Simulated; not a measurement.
# Relaxation around Ni on the Al site in AlN

Ni on the Al site in AlN, a crystal with space group F4̄3m: charge state −1, in a supercell of 54 atoms whose total spin moment was set to 2 μB. The atoms were relaxed with r²SCAN.

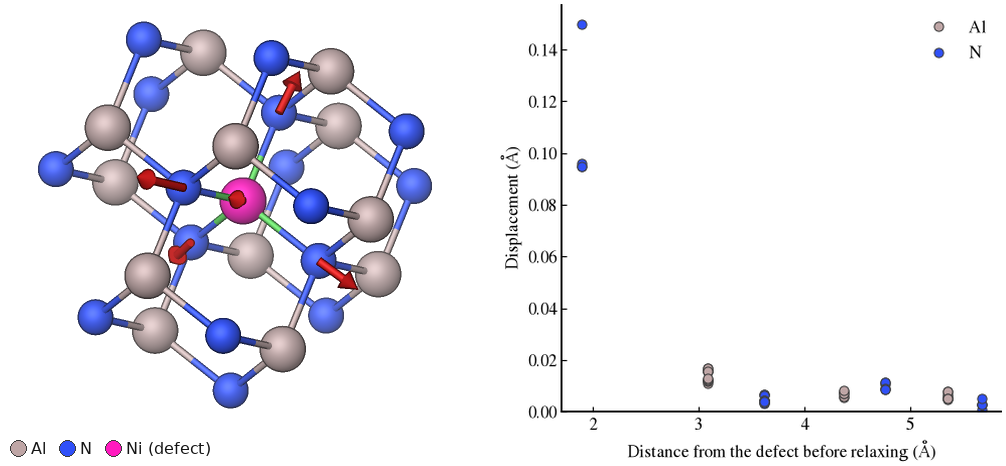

Left: the surroundings of the defect before relaxing, with arrows 10 times as long as the displacements. Right: how far each other atom moves.

The nearest neighbours of the Ni atom are four N. Their distance from it grows from 1.89 to 2.00 Å on average. The largest displacement of another atom is 0.15 Å; beyond 4.6 Å, half the shortest distance between a defect and its periodic image, no atom moves by more than 0.02 Å.

The run (relaxation of atoms, r2SCAN, spin-polarised, Al26NiN27, 54 atoms, charge -1, k-mesh 1×1×1, cutoff 500 eV) took 1.8 min on 4 threads of Arm Neoverse V2, shared host.
